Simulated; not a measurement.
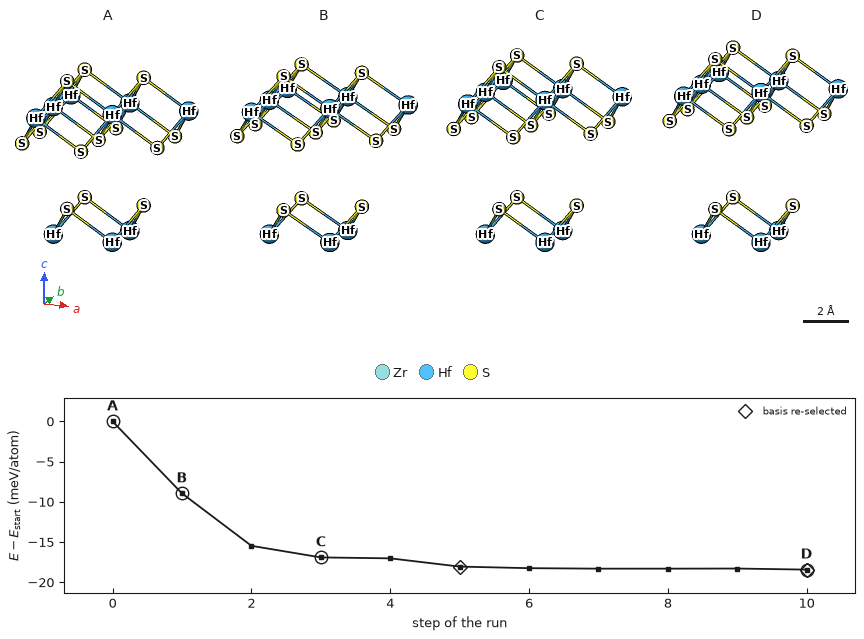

Frames of a relaxation of solid Hf$_{3}$ZrS$_{8}$ (a generated structure, set up in P-3m1), marked on the history of the run. Style: ball-and-stick. Shown: the atoms within 5.0 Å of the atom that moves most (axes of the cell of the calculation), slightly off an axis.

The calculation used DFT PBE, scalar-relativistic, plane waves, PAW.

The input:
```yaml
crystal:
  lattice:
    - [3.61940306, 0.0, 0.0]
    - [-1.80970153, 3.13449499, 0.0]
    - [0.0, 0.0, 23.3316957]
  atoms:
    - { symbol: Zr, position: [0.0, 0.0, 0.5] }
    - { symbol: Hf, position: [0.0, 0.0, 0.75] }
    - { symbol: Hf, position: [0.0, 0.0, 0.0] }
    - { symbol: Hf, position: [0.0, 0.0, 0.25] }
    - { symbol: S, position: [0.33333333, 0.66666667, 0.8123] }
    - { symbol: S, position: [0.33333333, 0.66666667, 0.0623] }
    - { symbol: S, position: [0.33333333, 0.66666667, 0.3123] }
    - { symbol: S, position: [0.33333333, 0.66666667, 0.5623] }
    - { symbol: S, position: [0.66666667, 0.33333333, 0.9377] }
    - { symbol: S, position: [0.66666667, 0.33333333, 0.1877] }
    - { symbol: S, position: [0.66666667, 0.33333333, 0.4377] }
    - { symbol: S, position: [0.66666667, 0.33333333, 0.6877] }
basis:
  ecutwfc: 420
kpoints:
  mp_grid: { grid: [12, 12, 2] }
hamiltonian:
  xc: pbe
scf:
  occupations: { method: gaussian, width: 0.02 }
output:
  forces: true
  stress: true
  eigenvalues: true
  write_density: true
  write_potential: true
  elf: true
  volumetric_format: npy
relax:
  adjacent_minimum: "off"
  f_tol: 0.01
  max_steps: 80
  cell: { stress_tol: 0.05 }
```

Run as
```bash
dft run input.yaml --threads 1 --pin off --max-ram 2560MiB --backend cpu --events-out ev --progress --plain --runs-dir out
```

### What happens along the run?

The energy falls by 18.4 meV per atom in 8 accepted moves (10 points after the start). The largest force component goes from 0.19 to 0.004 eV/Å. The pressure goes from 2.43 to 0.00 GPa. At 2 points the geometry stayed and the basis and grid were re-selected for the new cell (energy shift of 1.0 meV per atom at most each time). The largest moves relative to the cell, 0.28 Å, are those of S5 and S10. S10 goes along +c. Largest moves by element: S 0.28 Å, Hf 0.02 Å. Zr stays in place. Cell: a = b 3.619 → 3.660 Å (+1.1 %), c 23.332 → 27.335 Å (+17.2 %). Volume +19.8 %. Among the contacts that change: Hf3–S6 2.545 → 2.559 Å. The space group stays P-3m1 (No. 164). Cost: 30 min on 1 thread of Intel(R) Xeon(R) Processor @ 2.50GHz (Skylake/Cascade Lake), on a shared host, peak memory 1 GiB. Energy changes below include the shifts from bases selected anew. From step 0 to 1: S atoms move most (0.13 Å), volume +10.2 %, energy −8.9 meV per atom. From step 1 to 3: S atoms move most (0.06 Å), volume +3.0 %, energy −8.0 meV per atom. From step 3 to 10: S atoms move most (0.08 Å), volume +5.6 %, energy −1.5 meV per atom.

| step | E − E(0), meV/atom | largest force component, eV/Å | pressure, GPa | volume, Å³/atom | note |
| --- | --- | --- | --- | --- | --- |
| 0 | 0.00 | 0.1923 | 2.43 | 22.058 |  |
| 1 | -8.94 | 0.1947 | -0.39 | 24.298 |  |
| 2 | -15.46 | 0.0904 | -0.79 | 24.824 |  |
| 3 | -16.90 | 0.0320 | -0.04 | 25.025 |  |
| 4 | -17.01 | 0.0024 | -0.03 | 25.391 |  |
| 5 | -18.04 | 0.0032 | 0.02 | 25.391 | same geometry, new basis |
| 6 | -18.24 | 0.0091 | 0.07 | 25.775 |  |
| 7 | -18.30 | 0.0101 | 0.05 | 26.196 |  |
| 8 | -18.29 | 0.0008 | 0.00 | 26.289 |  |
| 9 | -18.28 | 0.0041 | 0.00 | 26.428 |  |
| 10 | -18.42 | 0.0040 | 0.00 | 26.428 | same geometry, new basis |

Limits of the set-up: without a dispersion correction the spacing of layers or molecules that only dispersion holds together is unreliable.
